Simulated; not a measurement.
## Electronic structure of CH5BOSi (SMILES B1OC[SiH2]1) in real space

```json
{"atom": "B", "x (Å)": "-0.8466", "y (Å)": "0.4978", "z (Å)": "-1.0244"}
{"atom": "O", "x (Å)": "0.4721", "y (Å)": "0.8181", "z (Å)": "-1.0456"}
{"atom": "C", "x (Å)": "1.0700", "y (Å)": "0.1604", "z (Å)": "0.1157"}
{"atom": "Si", "x (Å)": "-0.6089", "y (Å)": "-0.6006", "z (Å)": "0.6564"}
{"atom": "H", "x (Å)": "-1.5929", "y (Å)": "0.9012", "z (Å)": "-1.8646"}
{"atom": "H", "x (Å)": "1.8519", "y (Å)": "-0.5200", "z (Å)": "-0.2261"}
{"atom": "H", "x (Å)": "1.5175", "y (Å)": "0.9186", "z (Å)": "0.7607"}
{"atom": "H", "x (Å)": "-0.6602", "y (Å)": "-2.0886", "z (Å)": "0.6340"}
{"atom": "H", "x (Å)": "-1.1144", "y (Å)": "-0.1335", "z (Å)": "1.9769"}
```

Geometry: PBE0-D4/def2-TZVP.

Method: RKS PBE0-D4/def2-TZVPP.

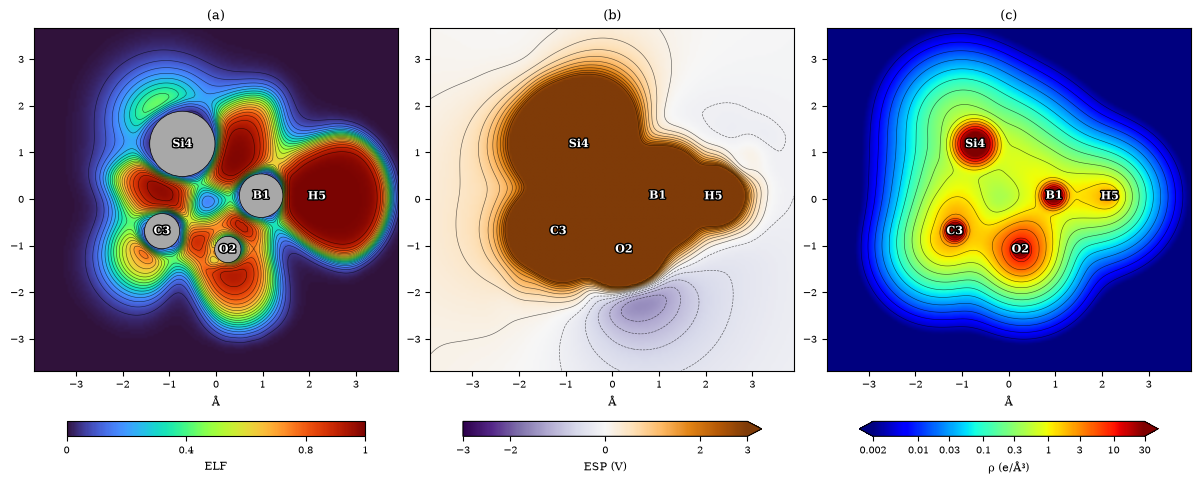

Figure 1. (a) electron localisation function; (b) electrostatic potential; (c) total electron density on the plane of atoms O2, B1 and H5. Grey discs cover the atomic cores in the ELF map.

> Read the bonding off the picture.

The plane passes through B, O, C, Si and H nuclei.
B–O (1.36 Å): the density is about 2.2 e/Å³ at the midpoint; the ELF peaks at about 0.90 between the atoms; a polar covalent bond.
C–O (1.46 Å): ρ is about 1.8 e/Å³ halfway, with its minimum of 1.6 e/Å³ about 0.5 Å from C; the ELF peaks at about 0.90 between the atoms (a polar covalent bond).
C–Si (1.92 Å): ρ at the midpoint is about 0.89 e/Å³; the ELF peaks at about 0.95 between the atoms (a covalent bond).
Si–B (2.02 Å): ρ at the midpoint is about 0.75 e/Å³; the ELF peaks at about 0.95 between the atoms; a covalent bond.
B–H (1.19 Å): ρ is about 1.3 e/Å³ halfway; the ELF climbs to about 1 towards the hydrogen, as it does in any bond to H: an ordinary covalent bond to hydrogen.
The ELF also peaks beside O2, away from the bonds: lone-pair regions.
In this plane, outside the dense part of the molecule, the potential is most negative (−1.5 V) near O2.

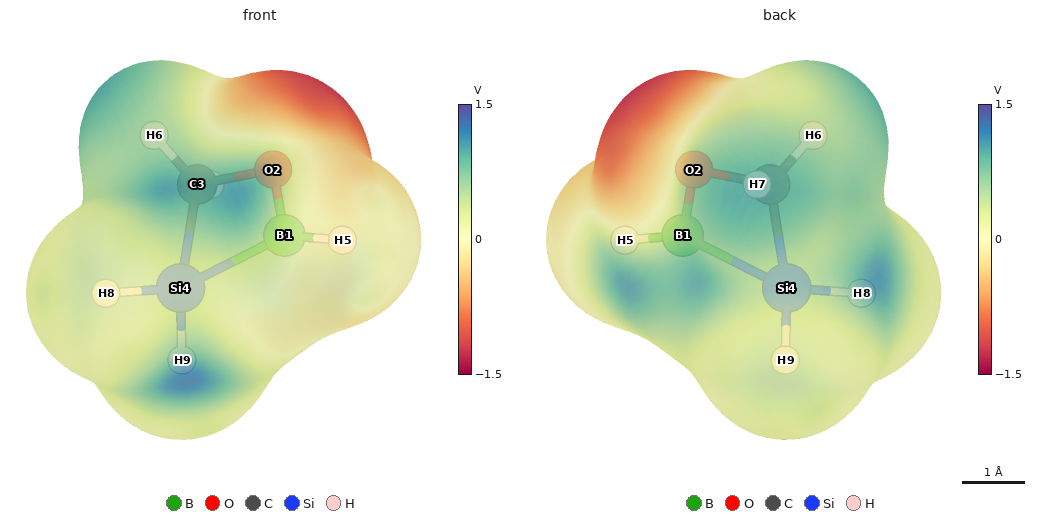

Figure 2. The electrostatic potential painted on the density surface at 0.002 e/bohr³, seen from the front and from behind; red is negative and blue positive.

> Where is the surface potential most negative and most positive?

The most negative region (about −1.2 V, or −28 kcal/mol for a unit charge) lies over O2, the most positive (about +1.2 V, or +28 kcal/mol for a unit charge) over Si4. O2 is a likely acceptor of a hydrogen bond.

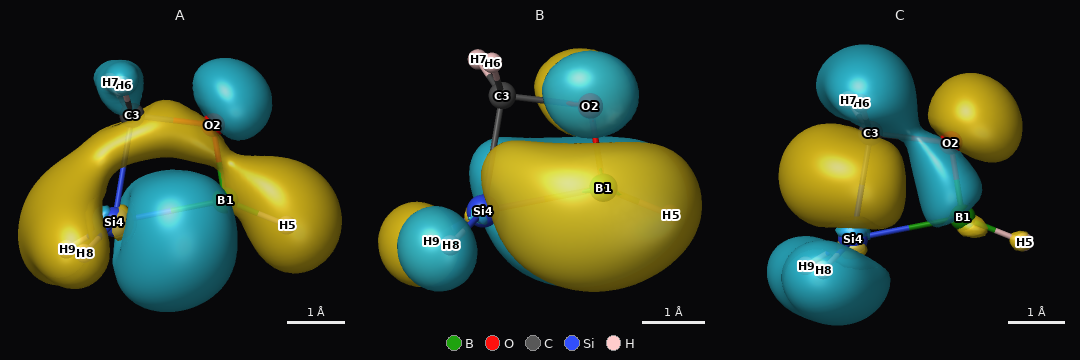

Figure 3. Three frontier orbitals at ±0.08 Å⁻³ᐟ² (yellow and cyan are the two phases), in no order.

> Which picture is the HOMO−1, the HOMO and the LUMO?

C is the HOMO−1 (−8.47 eV). It lies mainly on C3 (about 35 %), Si4 (about 25 %) and O2 (about 25 %). A is the HOMO (−7.56 eV). Its weight (Hirshfeld) is mainly on Si4 (about 35 %), B1 (about 30 %), O2 (about 10 %) and H5 (about 10 %). B is the LUMO (−1.10 eV). By Hirshfeld shares it lies mainly on B1 (about 50 %), Si4 (about 20 %) and O2 (about 15 %).

> What is the HOMO–LUMO gap?

6.46 eV between the orbital energies.

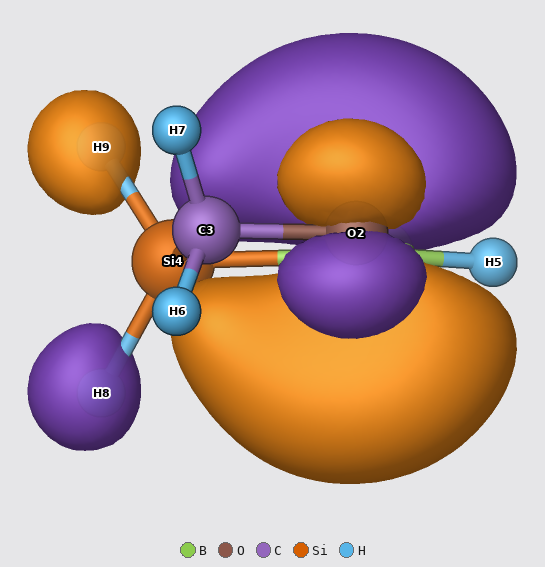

Figure 4. The LUMO at ±0.1 Å⁻³ᐟ² (orange and purple are the two phases), seen from one side.

> What is the character of this orbital?

It lies mainly on B1 (about 50 %), Si4 (about 20 %) and O2 (about 15 %). Its energy is −1.10 eV.

Time and hardware: the PBE0-D4/def2-TZVPP single point behind this (9 atoms in its input) took 3.2 s of wall time on 2 threads of Arm Neoverse V1. Command: `dft run in.yaml --threads 2 --pin off --events-out ev --progress --plain --max-ram 4352MiB`. The host was shared, and the program was a development build.
